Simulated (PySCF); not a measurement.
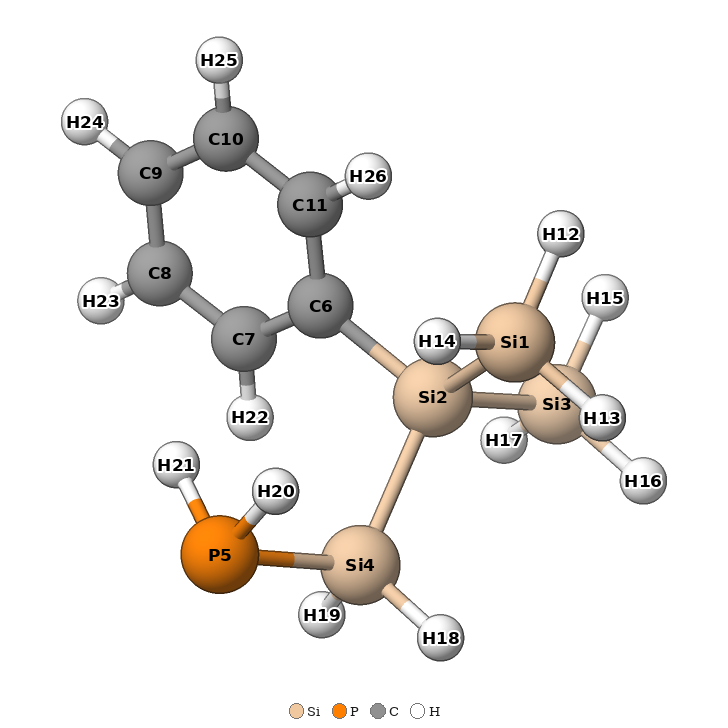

Computed geometry: PBE0-D3(BJ)/def2-SVP optimisation. No frequency run is at hand to confirm it as a minimum. Method: B3LYP/pcJ-1 indirect spin-spin coupling, non-relativistic, gas phase (PySCF 2.14.0). Isotopes: 13C, 1H, 31P, 29Si.

Give the spin–spin coupling constants of these pairs, with the number of bonds between them: Si2/Si4, Si2/C6, Si3/H16, P5/H21, Si2/H17, Si2/P5, Si2/H14, Si1/C11, Si1/H16, Si2/C8, Si2/H22, Si4/C7, Si4/H12, Si4/H15.

```
    pair  bonds apart  J (Hz)
Si2, Si4            1    50.4
 Si2, C6            1   −56.3
Si3, H16            1  −206.4
 P5, H21            1   163.2
Si2, H17            2    −6.3
 Si2, P5            2     1.5
Si2, H14            2    −5.5
Si1, C11            3    −3.6
Si1, H16            3     0.8
 Si2, C8            3    −6.0
Si2, H22            3    −6.9
 Si4, C7            3    −2.5
Si4, H12            3   −11.8
Si4, H15            3   −11.4
```

The B3LYP/pcJ-1 indirect spin-spin coupling run behind this (26 atoms in its input) needed 4.2 min of wall time on 2 threads of Intel Xeon 6975P-C, with a peak memory of 4.1 GiB. The host was shared with other jobs.
